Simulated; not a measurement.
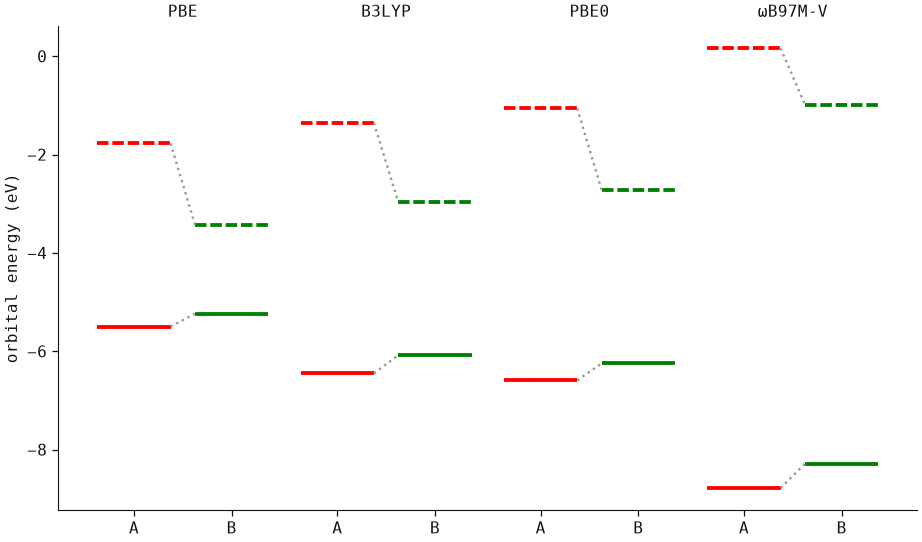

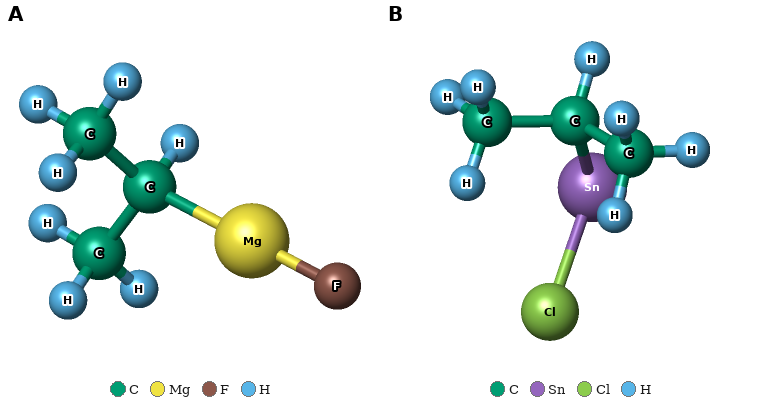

One change: A, C₃H₇FMg (SMILES C[CH](C)[Mg][F]), becomes B, C₃H₇ClSn (SMILES C[CH](C)[Sn][Cl]). MgF (bound through Mg) on C is replaced by SnCl (bound through Sn). HOMO (solid) and LUMO (dashed) computed in def2-TZVPP at PBE0-D4/def2-TZVP geometries, both minima by their frequencies, gas phase. Empty levels above zero depend strongly on the basis.

### What does the change do to HOMO and LUMO?

PBE: the HOMO rises by 0.26 eV, the LUMO falls by 1.65 eV, and the separation goes from 3.72 to 1.81 eV. B3LYP: the HOMO rises by 0.37 eV, the LUMO falls by 1.61 eV, and the separation goes from 5.09 to 3.11 eV. PBE0: the HOMO rises by 0.34 eV, the LUMO falls by 1.66 eV, and the separation goes from 5.53 to 3.53 eV. ωB97M-V: the HOMO rises by 0.50 eV, the LUMO falls by 1.15 eV, and the separation goes from 8.94 to 7.30 eV.

### Do the functionals agree on the effect?

They agree on the direction for both levels; the HOMO shift lies between 0.26 and 0.50 eV and the LUMO shift between −1.66 and −1.15 eV, while the separations themselves differ by up to 5.5 eV between functionals.

Caveats: core potentials past krypton; spin-orbit coupling is left out, and with Sn it can shift these values; one conformer of each flexible molecule.
